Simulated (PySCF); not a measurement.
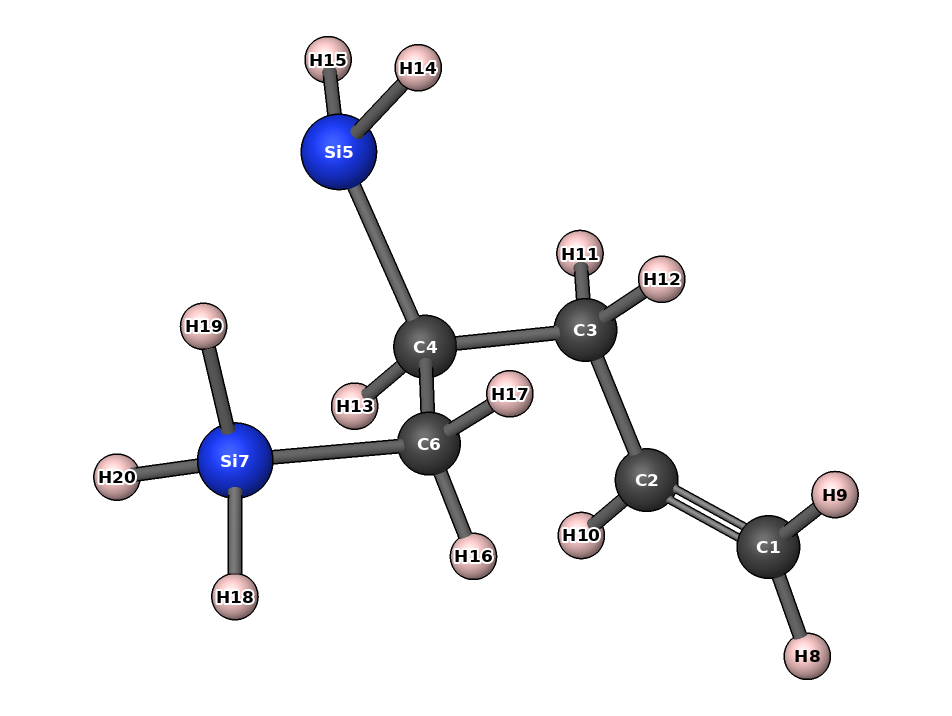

The questions are on Mulliken spin populations. State: neutral, doublet. The computed structure is the end point of a GFN2-xTB optimisation. No frequency run is at hand to confirm it as a minimum. Level of theory: UKS B3LYP, pcH-1 on C H Si, non-relativistic (PySCF 2.14.0).

Give the Mulliken spin populations atom by atom.

```csv
atom,value (e)
C1,0.00
C2,0.01
C3,0.01
C4,0.00
Si5,0.97
C6,0.00
Si7,0.01
H8,0.00
H9,0.00
H10,0.00
H11,0.00
H12,0.00
H13,0.00
H14,0.00
H15,0.00
H16,0.00
H17,0.00
H18,0.01
H19,0.00
H20,0.00
```

Mulliken values depend strongly on the basis set. The geometry is semi-empirical. Around Si such bond lengths and angles can be off by a tenth of an ångström or more and by several degrees, and values that hang on the shape move with them.

The PySCF run behind this (20 atoms in its input) needed 2.9 min of wall time on one thread of Intel Xeon at 2.7 GHz, with a peak memory of 1.2 GiB. The host was shared with other jobs, which can slow a run.
